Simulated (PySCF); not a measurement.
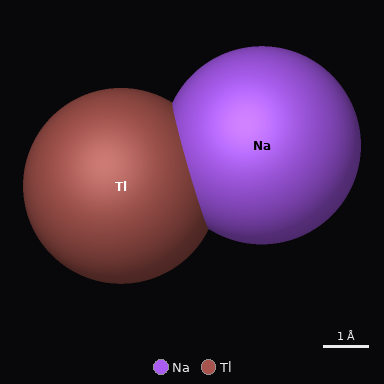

A diatomic species, drawn at its SCS-MP2/aug-cc-pVDZ(-PP) (ROHF) bond length. Charge −1, doublet. Singly occupied orbitals: π↑. Program: PySCF 2.14.0; Na aug-cc-pVDZ, Tl aug-cc-pVDZ-PP with ECP60; scalar-relativistic core potentials.

Give the equilibrium distance, the harmonic wavenumber and the dissociation energy to ground-configuration atoms with BHandHLYP/aug-cc-pVDZ(-PP) (UKS); HF/aug-cc-pVDZ(-PP) (ROHF); M06/aug-cc-pVDZ(-PP) (UKS); MP2/aug-cc-pVDZ(-PP) (ROHF); PBE0/aug-cc-pVDZ(-PP) (UKS); SCS-MP2/aug-cc-pVDZ(-PP) (ROHF); r2SCAN/aug-cc-pVDZ(-PP) (UKS).

The species is NaTl⁻.

| level | r_e (Å) | ω_e (cm⁻¹) | D_e (eV) |
| --- | --- | --- | --- |
| BHandHLYP/aug-cc-pVDZ(-PP) (UKS) | 3.312 | 104 | 0.72 |
| HF/aug-cc-pVDZ(-PP) (ROHF) | 3.674 | 66 | 0.28 |
| M06/aug-cc-pVDZ(-PP) (UKS) | 3.252 | 116 | 1.03 |
| MP2/aug-cc-pVDZ(-PP) (ROHF) | 3.281 | 117 | 0.74 |
| PBE0/aug-cc-pVDZ(-PP) (UKS) | 3.316 | 105 | 0.88 |
| SCS-MP2/aug-cc-pVDZ(-PP) (ROHF) | 3.332 | 109 | 0.64 |
| r2SCAN/aug-cc-pVDZ(-PP) (UKS) | 3.301 | 105 | 1.00 |

The determinant isn't a pure spin state (⟨S²⟩ up to 1.22).
